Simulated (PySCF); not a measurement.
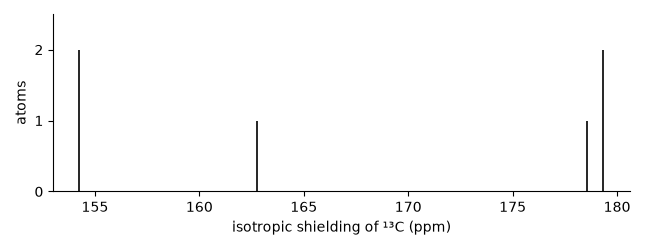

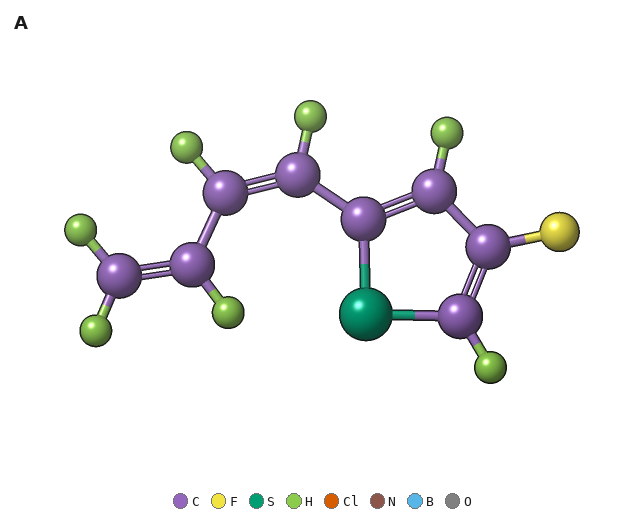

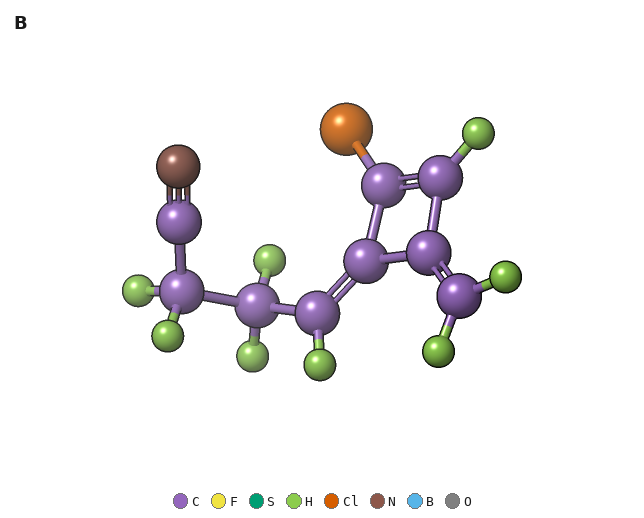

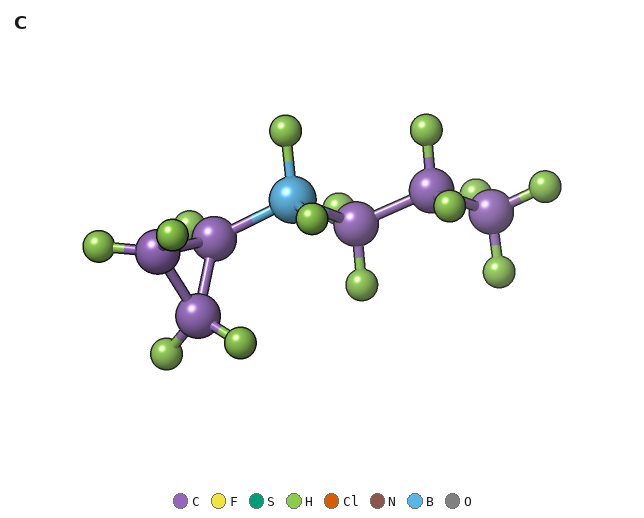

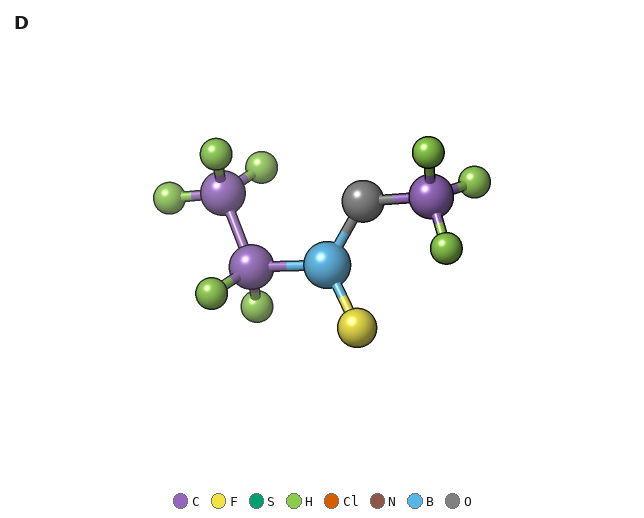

The sticks are computed shieldings of one of the molecules, for one fixed geometry (PBE0-D3(BJ)/def2-SVP) with near-equal lines merged to their mean. Low shielding means a high chemical shift. Method: GIAO PBE0/pcSseg-1 NMR shielding, non-relativistic, IEF-PCM chloroform (PySCF 2.14.0).

### Which molecule gives this pattern?

C, `CCC[BH2-]C1CC1`. Its 6 C atoms give lines at 154.3 (2 atoms), 162.8, 178.6, 179.3 (2 atoms) ppm.

Cost: 4 timed runs behind this (PBE0/pcSseg-1 NMR shielding; inputs of 14 to 21 atoms) took 37 s to 3.1 min of wall time each, on one thread (processor not recorded).
